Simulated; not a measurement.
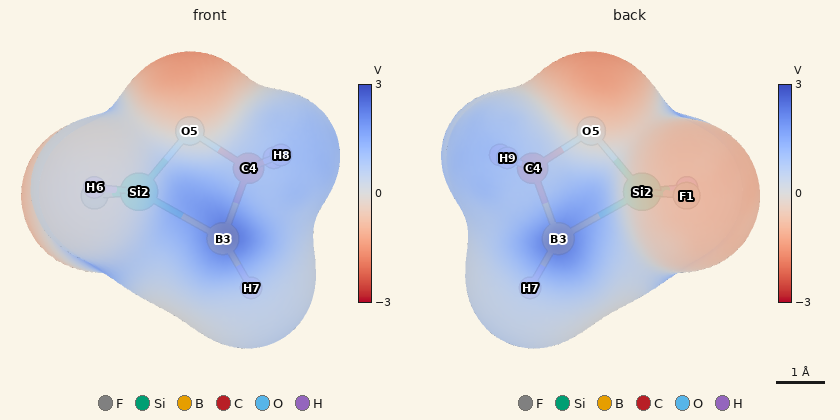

Figure 1: CH4BFOSi (SMILES F[SiH]1BCO1). The molecular electrostatic potential painted on the density surface at 0.002 e/bohr³, seen from the front and from behind; the colour scale runs from red (negative) to blue (positive).

Geometry: PBE0-D4/def2-TZVP.

These are results of RKS PBE0-D4/def2-TZVPP, not measurements.

```xyz
9

F    -1.0610    2.2613    0.0279
Si   -0.0419    1.1560   -0.5138
B     0.7591   -0.1117    0.8306
C    -0.2151   -1.1062    0.1015
O    -0.8084   -0.2597   -0.9274
H     0.6497    1.7967   -1.6599
H     1.5158   -0.2990    1.7280
H     0.2891   -1.9671   -0.3585
H    -0.9987   -1.5166    0.7545
```

> Which sites attract a positive test charge, and which a negative one?

A positive charge is drawn to the negative regions and a negative charge to the positive ones. The most negative region (about −1.4 V, or −32 kcal/mol for a unit charge) lies over O5, the most positive (about +2.2 V, or +51 kcal/mol for a unit charge) over B3. O5 is a likely acceptor of a hydrogen bond.

The PBE0-D4/def2-TZVPP single point behind this (9 atoms in its input) took 2.6 s (wall time) on 2 threads of Intel Xeon 6975P-C. Command: `dft run in.yaml --threads 2 --pin off --events-out ev --progress --plain --max-ram 4352MiB`. The host was shared, so the time is rough. The program was a development build.
